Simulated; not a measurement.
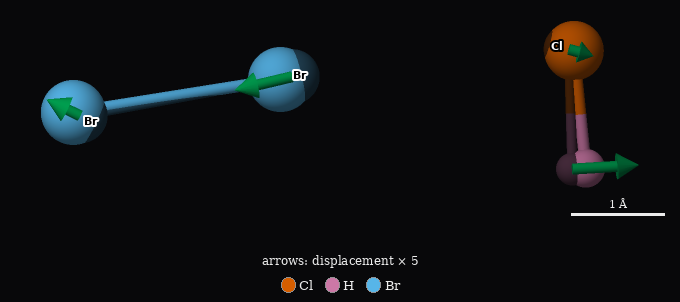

A relaxation of HBr2Cl. The starting structure is drawn faded, the final one solid; green arrows show the displacements, magnified 5 times. The two geometries are superimposed by the best rigid fit.

A ball-and-stick model, seen face on.

Theory: RKS PBE0-D4/def2-TZVP.

The input:
```yaml
crystal:
  periodic: [false, false, false]
  atoms:
    - {symbol: Cl, position_ang: [-0.506541, 0.609176, -2.011578]}
    - {symbol: H, position_ang: [0.087361, -0.535190, -2.165087]}
    - {symbol: Br, position_ang: [-0.021203, 0.204082, 0.959565]}
    - {symbol: Br, position_ang: [0.440383, -0.278068, 3.217201]}
basis:
  gaussian: {orbitals: def2-TZVP}
hamiltonian: {xc: pbe0, dispersion: d4}
relax: {f_tol: 0.005, max_steps: 200}
```

Run as
```bash
dft run in.yaml --threads 4 --pin off --events-out ev --progress --plain --max-ram 9574MiB
```

### Describe the change and its energy.

H2 moves most after the best rigid fit: 0.15 Å. Largest moves by element: H 0.15 Å, Br 0.13 Å, Cl 0.06 Å. Near-neighbour distances that change, for instance: Cl1–Br3 3.038 → 3.218 Å, Br3–Br4 2.354 → 2.291 Å, Cl1–H2 1.298 → 1.280 Å. The energy falls by 0.89 kcal/mol in 6 geometry steps. Largest force component: 0.83 eV/Å at the start, 0.0023 eV/Å at the end.

Limits of the set-up: the start holds two separate molecules, 3.0 Å apart at their closest, whose relative position is a soft coordinate.

Cost: the PBE0-D4/def2-TZVP relaxation behind this (4 atoms in its input) took 5.5 s (wall time) on 4 threads of AMD EPYC 9R45. The host was shared, and the program was a development build.
